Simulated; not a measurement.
# Dielectric response of CaS (001) films

Aim: the electronic and static ε of rocksalt CaS (001) from films of several thicknesses in a field.

Method: plane-wave DFT, PBEsol, built-in PAW.

## Step 1: The starting structure

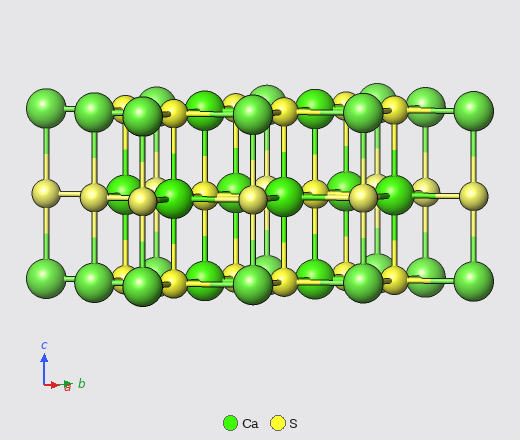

The cell as given, from the side, with the c axis up (calcium green, sulfur yellow). 1×2×1 cells are drawn. Some periodic images of atoms are drawn too.

The cell holds 6 atoms: 3 Ca and 3 S. Cell: a = 4.023 Å, b = 4.023 Å, c = 23.690 Å, α = 90.0°, β = 90.0°, γ = 90.0°. It derives from CaS (rocksalt CaS). Vacuum lies along c.

## Step 2: Relaxing the film, 6 atoms, units 3

The structure is relaxed first, because levels and dipoles at a surface follow the positions of the outer atoms.

Input file input.yaml:

```yaml
crystal:
  lattice:
    - [4.02343758, 0.0, 0.0]
    - [0.0, 4.02343758, 0.0]
    - [0.0, 0.0, 23.69]
  atoms:
    - { symbol: Ca, position: [0.5, 0.5, 0.3799071338] }
    - { symbol: S, position: [0.0, 0.0, 0.3799071338] }
    - { symbol: Ca, position: [0.0, 0.0, 0.5] }
    - { symbol: S, position: [0.5, 0.5, 0.5] }
    - { symbol: Ca, position: [0.5, 0.5, 0.6200928662] }
    - { symbol: S, position: [0.0, 0.0, 0.6200928662] }
kpoints:
  mp_grid: { grid: [8, 8, 1] }
hamiltonian:
  xc: pbesol
scf:
  occupations: { method: fixed }
  convergence: { dr2_threshold: 1.0e-09 }
efield:
  axis: 3
  dipole_correction: true
  ramp_position: 0.97
  ramp_width: 0.06
relax:
  f_tol: 0.003
  max_steps: 100
output:
  write_potential: true
  write_density: true
  volumetric_format: npy
```

On the command line:

```bash
> dft run input.yaml --threads 4 --pin off --max-ram 12288MiB --backend cpu --events-out ev --progress --plain --runs-dir out
```

Numbers of over 12 decimals in the logs are rounded to 6 here.

The log of the run:

```text
Engine: dft, aarch64-unknown-linux-gnu
Pseudopotentials: kind: paw
Pseudopotential: Ca, paw, valence charge 10, recommended cutoff 420 eV (normal), Ca.paw
Pseudopotential: S, paw, valence charge 6, recommended cutoff 420 eV (normal), S.paw
Functional definition: PBEsol
  exchange = pbesol_x
  correlation = pbesol_c
Crystal: 6 atoms, lattice volume = 383.495 Å³
Basis set: ecut = 420 eV, 7495 PW (Γ), exchange–correlation on 54×54×320 points (8 copies of the dense FFT grid, shifted against one another)
Bands: 30, of which v1, the nominal top of the filled ones, is band 24 counted from 1 (23 counted from 0)
Symmetry: 8 space group operations
k-points: 15 of 64
Non-local potential: Ca, projectors of the file, l = 0: 3, l = 1: 2, l = 2: 2
Non-local potential: S, projectors of the file, l = 0: 2, l = 1: 2, l = 2: 2
PAW form: soft (Blöchl's): semilocal exchange-correlation on the pseudo side does not see the compensation charge
PAW frozen core: Ca, regenerated for the run's functional, and the local potential with it (the file was generated under x = pbe(κ = 0.804, μ = 0.219515), c = pbe(β = 0.066725))
PAW frozen core: S, regenerated for the run's functional, and the local potential with it (the file was generated under x = pbe(κ = 0.804, μ = 0.219515), c = pbe(β = 0.066725))
PAW one-centre angular grid: Ca, 110 points (default); XC on 64 Gauss nodes
PAW one-centre angular grid: S, 110 points (default); XC on 64 Gauss nodes
Initial density: superposition of atomic densities (neutral atoms: chi_scale 0, normalization atom), corrected by the library's trained network
Initial wavefunctions: pseudopotential atomic-orbital guess
Functional: x = pbesol(κ = 0.804, μ = 0.123457), c = pbesol(β = 0.046)
SCF iter   1: F=—  HF=-8048.084382 eV  |F-HF|=—  |Δ(HF+E_count)|=         —  Δρ=2.48e-3  dr2=5.10e-2  ethr=1.77e-3  p=0.000 e·Å  D=2.49e-14 V/Å  ΔV_dip=-0.00 eV  dr2_dipole=1.14e-10  V_vac-E_F(+/−)=4.44/4.44 eV  ⟨swp⟩=7.2  Hψ=2021  notcnv=0  defer=53
efield: sawtooth ramp at fractional position 0.9700 (set: `efield.ramp_position`, or a place that a band, a saddle search or an elastic batch's reference lends), width 0.0600; the density the first Hamiltonian is built on has a dipole p = 0.000 e·Å; the dipole correction subtracts the counter field D = 2.49e-14 V/Å, which shifts the + side's vacuum level by -0.00 eV against the − side's; the planar-averaged density in the ramp window peaks in size at 4.6e-6 e/Å³
preconditioner: auto → Resta (q_TF=auto, 1.930 Å⁻¹)  ε∞=2.4  [insulator: Δε(μ)=2.375 eV  Ē_g=7.985 eV  n_scr=50 (ndim 8)  ℏωp=9.3 eV  f_vac=0.592  ε∞_Penn≈2.4  vacuum switching on, ρ_ref=4.6e-3 e/Å³]
SCF iter   2: F=—  HF=-8048.072518 eV  |F-HF|=—  |Δ(HF+E_count)|=   1.19e-2  Δρ=8.78e-4  dr2=3.05e-3  ethr=1.06e-4  p=0.000 e·Å  D=1.58e-6 V/Å  ΔV_dip=-0.00 eV  dr2_dipole=9.25e-11  V_vac-E_F(+/−)=4.49/4.49 eV  ⟨swp⟩=3.2  Hψ=776  notcnv=0  defer=59
density mixer auto → msr1: gapped (density of states about μ 0.01 of a free-electron gas's, 50 screened modes)
SCF iter   3: F=—  HF=-8048.072410 eV  |F-HF|=—  |Δ(HF+E_count)|=   1.08e-4  Δρ=3.34e-4  dr2=3.96e-4  ethr=6.36e-6  p=-0.000 e·Å  D=-9.40e-7 V/Å  ΔV_dip=0.00 eV  dr2_dipole=2.29e-11  V_vac-E_F(+/−)=4.52/4.52 eV  ⟨swp⟩=3.5  Hψ=822  notcnv=0  defer=60
SCF iter   4: F=—  HF=-8048.072572 eV  |F-HF|=—  |Δ(HF+E_count)|=   1.62e-4  Δρ=8.99e-5  dr2=3.95e-5  ethr=8.24e-7  p=0.000 e·Å  D=8.52e-7 V/Å  ΔV_dip=-0.00 eV  dr2_dipole=2.21e-11  V_vac-E_F(+/−)=4.53/4.53 eV  ⟨swp⟩=3.0  Hψ=620  notcnv=0  defer=60
SCF iter   5: F=—  HF=-8048.072593 eV  |F-HF|=—  |Δ(HF+E_count)|=   2.18e-5  Δρ=2.23e-5  dr2=2.87e-6  ethr=8.22e-8  p=-0.000 e·Å  D=-5.46e-7 V/Å  ΔV_dip=0.00 eV  dr2_dipole=1.16e-11  V_vac-E_F(+/−)=4.54/4.54 eV  ⟨swp⟩=2.0  Hψ=626  notcnv=0  defer=58
SCF iter   6: F=—  HF=-8048.072751 eV  |F-HF|=—  |Δ(HF+E_count)|=   1.58e-4  Δρ=6.10e-6  dr2=1.31e-7  ethr=5.98e-9  p=0.000 e·Å  D=2.76e-7 V/Å  ΔV_dip=-0.00 eV  dr2_dipole=2.36e-12  V_vac-E_F(+/−)=4.54/4.54 eV  ⟨swp⟩=2.1  Hψ=595  notcnv=0  defer=54
SCF iter   7: F=—  HF=-8048.072751 eV  |F-HF|=—  |Δ(HF+E_count)|=   2.62e-7  Δρ=1.64e-6  dr2=1.36e-8  ethr=2.73e-10  p=-0.000 e·Å  D=-4.19e-7 V/Å  ΔV_dip=0.00 eV  dr2_dipole=5.77e-12  V_vac-E_F(+/−)=4.54/4.54 eV  ⟨swp⟩=2.3  Hψ=642  notcnv=0  defer=54
SCF iter   8: F=—  HF=-8048.072751 eV  |F-HF|=—  |Δ(HF+E_count)|=   7.59e-9  Δρ=4.24e-7  dr2=1.05e-9  ethr=2.84e-11  p=0.000 e·Å  D=2.69e-7 V/Å  ΔV_dip=-0.00 eV  dr2_dipole=2.60e-12  V_vac-E_F(+/−)=4.54/4.54 eV  ⟨swp⟩=2.0  Hψ=607  notcnv=0  defer=54
SCF iter   9: F=-8048.072751 eV  HF=-8048.072751 eV  |F-HF|=1.44e-10  |Δ(HF+E_count)|=  6.08e-10  Δρ=1.06e-7  dr2=6.53e-11  ethr=2.08e-12  p=-0.000 e·Å  D=-2.01e-7 V/Å  ΔV_dip=0.00 eV  dr2_dipole=1.47e-12  V_vac-E_F(+/−)=4.54/4.54 eV  ⟨swp⟩=7.8  Hψ=2497  notcnv=0
SCF 1 converged in 9 iterations: F = -8048.072751 eV  dr2 = 6.53e-11
  greatest PAW one-centre occupation: 0.995 electrons in one spin orbital (limit 2), on the Ca atom at site 2 (counted from 0), in its partial waves of l = 0
relax step   1: F+E_penalty+E_count = -8048.07275148 eV  Δ(F+E_penalty+E_count) = +0.000e0 eV  max|allowed force component| = 4.877e-1 eV/Å  Δτ_max = 0.0000 Å  (9 SCF iters, accepted)
Initial density: handed on by an earlier stage of this run
Initial wavefunctions: those handed on with the density
iter 1 solved again at ethr=2.14e-4 eV; its pass at ethr=3.10e-3 eV (dr2=1.03e-1 eV) is discarded
SCF iter   1: F=—  HF=-8048.039103 eV  |F-HF|=—  |Δ(HF+E_count)|=         —  Δρ=3.95e-3  dr2=1.03e-1  ethr=2.14e-4  p=-0.000 e·Å  D=-2.01e-7 V/Å  ΔV_dip=0.00 eV  dr2_dipole=2.04e-11  V_vac-E_F(+/−)=4.64/4.64 eV  ⟨swp⟩=1.9  Hψ=2197  notcnv=0  defer=57
efield: sawtooth ramp at fractional position 0.9700 (set: `efield.ramp_position`, or a place that a band, a saddle search or an elastic batch's reference lends), width 0.0600; the density the first Hamiltonian is built on has a dipole p = -0.000 e·Å; the dipole correction subtracts the counter field D = -2.01e-7 V/Å, which shifts the + side's vacuum level by +0.00 eV against the − side's; the planar-averaged density in the ramp window peaks in size at 8.5e-8 e/Å³
preconditioner: auto → Resta (q_TF=auto, 1.930 Å⁻¹)  ε∞=2.3  [insulator: Δε(μ)=2.370 eV  Ē_g=8.169 eV  n_scr=50 (ndim 8)  ℏωp=9.3 eV  f_vac=0.608  ε∞_Penn≈2.3  vacuum switching on, ρ_ref=4.8e-3 e/Å³]
[...]
SCF iter   4: F=—  HF=-8048.122828 eV  |F-HF|=—  |Δ(HF+E_count)|=   4.58e-4  Δρ=1.45e-4  dr2=1.32e-4  ethr=3.12e-6  p=-0.000 e·Å  D=-3.08e-7 V/Å  ΔV_dip=0.00 eV  dr2_dipole=2.13e-12  V_vac-E_F(+/−)=4.88/4.88 eV  ⟨swp⟩=2.5  Hψ=645  notcnv=0  defer=60  κ⁻¹=3.9e-3(r=3)
SCF iter   5: F=—  HF=-8048.122955 eV  |F-HF|=—  |Δ(HF+E_count)|=   1.26e-4  Δρ=5.12e-5  dr2=9.86e-6  ethr=2.75e-7  p=0.000 e·Å  D=2.24e-7 V/Å  ΔV_dip=-0.00 eV  dr2_dipole=1.43e-12  V_vac-E_F(+/−)=4.86/4.86 eV  ⟨swp⟩=2.0  Hψ=754  notcnv=0  defer=58  κ⁻¹=2.8e-4(r=4)
SCF iter   6: F=—  HF=-8048.122968 eV  |F-HF|=—  |Δ(HF+E_count)|=   1.38e-5  Δρ=1.36e-5  dr2=6.80e-7  ethr=2.05e-8  p=-0.000 e·Å  D=-1.43e-7 V/Å  ΔV_dip=0.00 eV  dr2_dipole=1.24e-12  V_vac-E_F(+/−)=4.85/4.85 eV  ⟨swp⟩=2.0  Hψ=607  notcnv=0  defer=51  κ⁻¹=5.0e-5(r=5)
SCF iter   7: F=—  HF=-8048.123135 eV  |F-HF|=—  |Δ(HF+E_count)|=   1.66e-4  Δρ=5.80e-6  dr2=1.08e-7  ethr=1.42e-9  p=0.000 e·Å  D=1.33e-7 V/Å  ΔV_dip=-0.00 eV  dr2_dipole=2.59e-13  V_vac-E_F(+/−)=4.85/4.85 eV  ⟨swp⟩=3.0  Hψ=835  notcnv=0  defer=48  κ⁻¹=4.9e-6(r=6)
SCF iter   8: F=—  HF=-8048.123135 eV  |F-HF|=—  |Δ(HF+E_count)|=   1.42e-7  Δρ=1.38e-6  dr2=6.14e-9  ethr=2.25e-10  p=-0.000 e·Å  D=-3.40e-8 V/Å  ΔV_dip=0.00 eV  dr2_dipole=2.55e-13  V_vac-E_F(+/−)=4.85/4.85 eV  ⟨swp⟩=2.3  Hψ=633  notcnv=0  defer=48  κ⁻¹=5.6e-7(r=7)
SCF iter   9: F=-8048.123135 eV  HF=-8048.123135 eV  |F-HF|=6.72e-10  |Δ(HF+E_count)|=   8.48e-9  Δρ=4.99e-7  dr2=5.90e-10  ethr=2.08e-12  p=0.000 e·Å  D=9.65e-8 V/Å  ΔV_dip=-0.00 eV  dr2_dipole=1.46e-14  V_vac-E_F(+/−)=4.85/4.85 eV  ⟨swp⟩=8.1  Hψ=2698  notcnv=0
SCF 3 converged in 9 iterations: F = -8048.123135 eV  dr2 = 5.90e-10
relax step   3: F+E_penalty+E_count = -8048.12313488 eV  Δ(F+E_penalty+E_count) = -5.038e-2 eV  max|allowed force component| = 3.316e-2 eV/Å  Δτ_max = 0.0952 Å  (9 SCF iters, accepted)
[...]
relax step   4: F+E_penalty+E_count = -8048.12373614 eV  Δ(F+E_penalty+E_count) = -6.013e-4 eV  max|allowed force component| = 1.080e-2 eV/Å  Δτ_max = 0.0136 Å  (8 SCF iters, accepted)
SCF iter   1: F=—  HF=-8048.123619 eV  |F-HF|=—  |Δ(HF+E_count)|=         —  Δρ=5.65e-5  dr2=8.77e-5  ethr=1.15e-6  p=-0.000 e·Å  D=-3.34e-8 V/Å  ΔV_dip=0.00 eV  dr2_dipole=1.45e-14  V_vac-E_F(+/−)=4.85/4.85 eV  ⟨swp⟩=2.2  Hψ=840  notcnv=0  defer=60
efield: sawtooth ramp at fractional position 0.9700 (set: `efield.ramp_position`, or a place that a band, a saddle search or an elastic batch's reference lends), width 0.0600; the density the first Hamiltonian is built on has a dipole p = -0.000 e·Å; the dipole correction subtracts the counter field D = -3.34e-8 V/Å, which shifts the + side's vacuum level by +0.00 eV against the − side's; the planar-averaged density in the ramp window peaks in size at 1.7e-8 e/Å³
preconditioner: auto → Resta (q_TF=auto, 1.930 Å⁻¹)  ε∞=2.3  [insulator: Δε(μ)=2.402 eV  Ē_g=8.063 eV  n_scr=50 (ndim 8)  ℏωp=9.3 eV  f_vac=0.597  ε∞_Penn≈2.3  vacuum switching on, ρ_ref=4.7e-3 e/Å³]
SCF iter   2: F=—  HF=-8048.123604 eV  |F-HF|=—  |Δ(HF+E_count)|=   1.50e-5  Δρ=2.28e-5  dr2=1.64e-6  ethr=1.83e-7  p=-0.000 e·Å  D=-7.25e-9 V/Å  ΔV_dip=0.00 eV  dr2_dipole=1.27e-15  V_vac-E_F(+/−)=4.85/4.85 eV  ⟨swp⟩=2.0  Hψ=684  notcnv=0  defer=51  κ⁻¹=1.0e0(r=1)
density mixer auto → broyden: gapped, where msr1 would fit the directions that read negative (density of states about μ 0.02 of a free-electron gas's, 50 screened modes)
SCF iter   3: F=—  HF=-8048.123762 eV  |F-HF|=—  |Δ(HF+E_count)|=   1.58e-4  Δρ=9.39e-6  dr2=3.69e-7  ethr=3.42e-9  p=-0.000 e·Å  D=-1.40e-8 V/Å  ΔV_dip=0.00 eV  dr2_dipole=1.50e-16  V_vac-E_F(+/−)=4.85/4.85 eV  ⟨swp⟩=2.0  Hψ=742  notcnv=0  defer=26  κ⁻¹=7.3e-3(r=2)
SCF iter   4: F=—  HF=-8048.123762 eV  |F-HF|=—  |Δ(HF+E_count)|=   5.16e-9  Δρ=2.09e-6  dr2=1.58e-8  ethr=7.69e-10  p=-0.000 e·Å  D=-1.21e-8 V/Å  ΔV_dip=0.00 eV  dr2_dipole=1.08e-14  V_vac-E_F(+/−)=4.85/4.85 eV  ⟨swp⟩=2.7  Hψ=695  notcnv=0  defer=26  κ⁻¹=3.4e-4(r=3)
SCF iter   5: F=—  HF=-8048.123762 eV  |F-HF|=—  |Δ(HF+E_count)|=   7.61e-9  Δρ=6.64e-7  dr2=1.42e-9  ethr=2.08e-12  p=-0.000 e·Å  D=-4.33e-8 V/Å  ΔV_dip=0.00 eV  dr2_dipole=5.16e-14  V_vac-E_F(+/−)=4.85/4.85 eV  ⟨swp⟩=8.3  Hψ=2702  notcnv=0  κ⁻¹=1.7e-5(r=4)
SCF iter   6: F=-8048.123762 eV  HF=-8048.123762 eV  |F-HF|=1.16e-10  |Δ(HF+E_count)|=  9.62e-10  Δρ=1.32e-7  dr2=8.39e-11  ethr=2.08e-12  p=0.000 e·Å  D=3.32e-8 V/Å  ΔV_dip=-0.00 eV  dr2_dipole=5.59e-14  V_vac-E_F(+/−)=4.85/4.85 eV  ⟨swp⟩=7.0  Hψ=2418  notcnv=0
SCF 5 converged in 6 iterations: F = -8048.123762 eV  dr2 = 8.39e-11
relax step   5: F+E_penalty+E_count = -8048.12376221 eV  Δ(F+E_penalty+E_count) = -2.608e-5 eV  max|allowed force component| = 1.192e-4 eV/Å  Δτ_max = 0.0026 Å  (6 SCF iters, accepted)
NSCF: frozen V_eff on 15 k-points
the search or the solves at the SCF's close seem to have found levels that the self-consistency loop had missed (the run counts 1). By its estimate they hold under 1e-12 electrons; where the run keeps them, the occupations were computed again with them
SCF converged after 6 iterations
Stability not checked: this state was not tested for a lower state beside it, because the mixer in use, unlike msr1, does not test its closes by its own steps (another_mixer; see scf.mixing.algorithm and scf.lower_state_search)
Free energy (F): -8048.123762 eV
Harris-Foulkes:  -8048.123762 eV  (|F-HF|=1.16e-10)
Internal energy: -8048.123762 eV  (E = F + TS)
E sigma→0 (E₀):  -8048.123762 eV
Fermi energy:    -0.966113 eV
Dipole field:    D = -0.000000 V/Å  (p = -0.000000 e·Å, saw-weighted, corrected)
Work function:   Φ+ = 4.8537 eV   Φ− = 4.8537 eV
Levels:          The Fermi level and band energies are counted from a zero that moves with the ramp; work functions are not
--- Per-component energies (eV) ---
  E_band       = -732.305942
  E_kinetic    = 1154.892774
  E_local      = -24773.301315  (includes V_loc(G=0)·N_el)
  E_nonlocal   = 278.463818
  E_hartree    = 11796.449078
  E_xc         = -698.062504
  E_vxc        = -775.944748  (∫ρ·V_xc dr)
  E_paw        = -4262.848832  (= ΣΔE_a)
  E_vpaw       = -209.313713  (= ΣTr[D̂ρ^β])
  E_aug_tail   = -0.000012  (compensation charges beyond the density's cutoff)
  E_efield     = 0.000000  (sawtooth field / dipole correction)
  E_vefield    = 0.000000  (∫n·V_field dr)
  E_ewald      = 8455.741002
  E_core_change = 0.542231  (= ΣΔE_core)
  E_smearing   = -0.000000  (= −TS)
  E_closure    = -0.000000  (closes the sum)
  Σ components = -8048.123762   (vs F -8048.123762, Δ=0.00e0)
--- Forces (eV/Å), atoms counted from 1 ---
  atom   1  Ca    -0.00000000     0.00000000    -0.00011406
  atom   2  S      0.00000000     0.00000000     0.00011923
  atom   3  Ca     0.00000000     0.00000000    -0.00000009
  atom   4  S     -0.00000000     0.00000000     0.00000081
  atom   5  Ca     0.00000000     0.00000000     0.00011340
  atom   6  S      0.00000000     0.00000000    -0.00011910
  max |Σ_I F_I| component: 1.93e-7 eV/Å
--- Band table (eV; the first three rows and the last of 15) ---
  k-point 0: bands = [... 20 lower, -1.1784, -1.1784, -0.9661, -0.9661, 1.4335, 2.0797, 2.4316, 2.8669, ... 2 higher]
  k-point 1: bands = [... 20 lower, -1.4212, -1.3672, -1.2977, -1.1210, 1.8385, 2.4165, 2.6202, 2.9971, ... 2 higher]
  k-point 2: bands = [... 20 lower, -1.8494, -1.5546, -1.5277, -1.4450, 2.6830, 2.8710, 3.0252, 3.3330, ... 2 higher]
  k-point 14: bands = [... 20 lower, -1.9856, -1.9856, -1.7264, -1.2728, 1.8159, 1.8159, 3.4672, 3.4672, ... 2 higher]
--- Relaxed structure (5 steps of the walk, 4 accepted, 0 SCFs on fresh bases) ---
  F+E_penalty+E_count = -8048.12376221 eV   max|allowed force component| = 1.192e-4 eV/Å
  atoms:
    - { symbol: Ca, position: [0.5, 0.5, 0.384385] }
    - { symbol: S, position: [0, 0.0, 0.380635] }
    - { symbol: Ca, position: [0, 0.0, 0.500000] }
    - { symbol: S, position: [0.5, 0.5, 0.500000] }
    - { symbol: Ca, position: [0.5, 0.5, 0.615615] }
    - { symbol: S, position: [0, 0.0, 0.619365] }
```

Wall time 18 s (4 threads of Arm Neoverse V1, shared host); peak memory 0.65 GiB.

The steps of the relaxation:

```csv
step,energy less that of the first step (eV),largest force component (eV/Å)
1,0.0000,0.4877
2,0.0303,0.7004
3,-0.0504,0.0332
4,-0.0510,0.0108
5,-0.0510,0.0001
```

Relaxation step 2 was tried and not accepted.

Forces are held to the 8 operations that the run works with; a distortion that breaks them can't arise in this run.

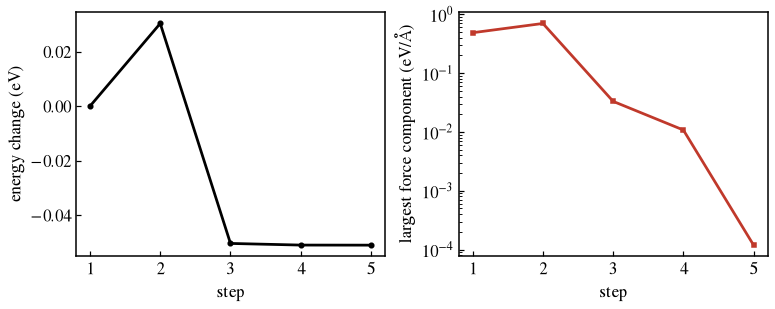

Energy and largest force along the relaxation.

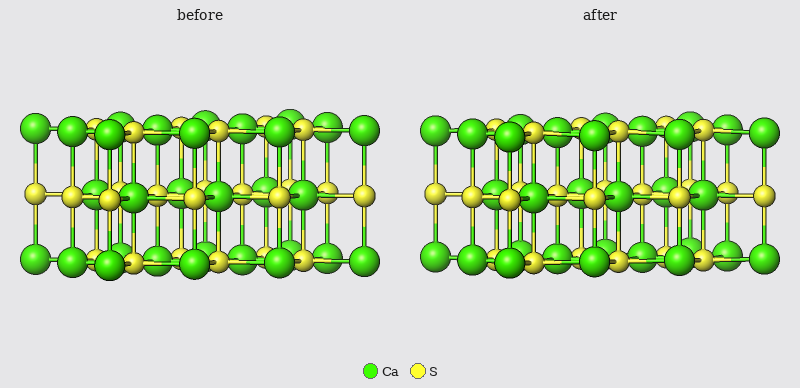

Before and after, at one scale.

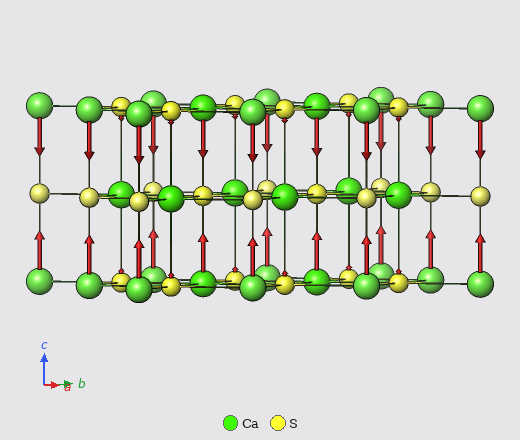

Displacements in the relaxation, exaggerated; the longest in the cell stands for 0.11 Å. 1×2×1 cells are drawn. Some periodic images of atoms are drawn too.

The atoms that moved most (Å):

```csv
atom,dx,dy,dz,length
Ca1,0.000,0.000,0.106,0.106
Ca5,0.000,0.000,-0.106,0.106
S2,0.000,0.000,0.017,0.017
S6,0.000,0.000,-0.017,0.017
```

The relaxed structure:

```xyz
6
Lattice="4.0234 0.0000 0.0000 0.0000 4.0234 0.0000 0.0000 0.0000 23.6900" Properties=species:S:1:pos:R:3
Ca    2.0117    2.0117    9.1061
S     0.0000    0.0000    9.0172
Ca    0.0000    0.0000   11.8450
S     2.0117    2.0117   11.8450
Ca    2.0117    2.0117   14.5839
S     0.0000    0.0000   14.6728
```

Numbers from this step:

| Item | Value |
| --- | --- |
| gap on the k-mesh | 2.400 eV |
| dipole along the normal | -4.16e-7 e·Å |
| ionisation energy, upper face | 4.854 eV |
| electron affinity, upper face | 2.454 eV |

Running mean over 2.845 Å of the planar mean; the ramp of the sawtooth is left out. Electron's electrostatic potential energy less the highest filled level against z:

```csv
z (Å),electron's electrostatic potential energy less the highest filled level (eV)
3,4.85
4,4.85
5,4.85
6,4.78
7,3.85
8,-0.788
9,-2.59
10,-2.87
11,-2.89
12,-2.73
13,-2.99
14,-2.74
15,-2.43
16,0.776
17,4.42
18,4.82
19,4.85
20,4.85
```

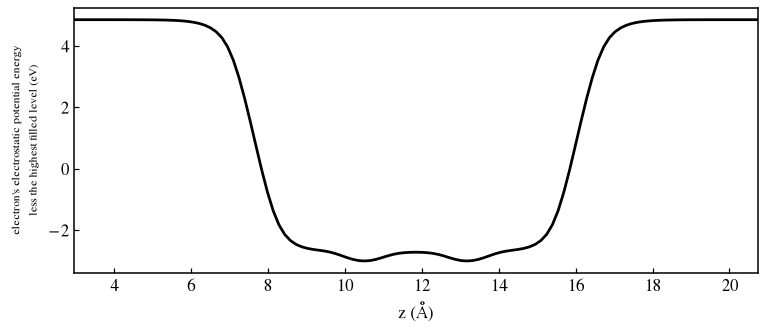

Electron's electrostatic potential energy less the highest filled level, plotted against z.

The relaxation took 5 steps and lowered the energy by 0.051 eV; the largest force on the free atoms ends at 1.2e-4 eV/Å.

The gap is 2.40 eV, with the valence edge 4.85 eV and the conduction edge 2.45 eV under the upper vacuum level.

(Part 1 of 4 ends here.)

[Logs are printed without paths, hosts, clocks, repeated set-up lines and the standing remarks that a program may print on its own settings, such as how far it seeks lower states.]

[Hosts, paths, dates, database ids (printed as entryN), source tags and the programs' standing remarks are cut or masked in the printed files.]

[Maps of the electrostatic potential energy from the program leave out the sawtooth potential of an applied field or a dipole correction, so their vacuum need not be flat; planar profiles and work functions include it.]
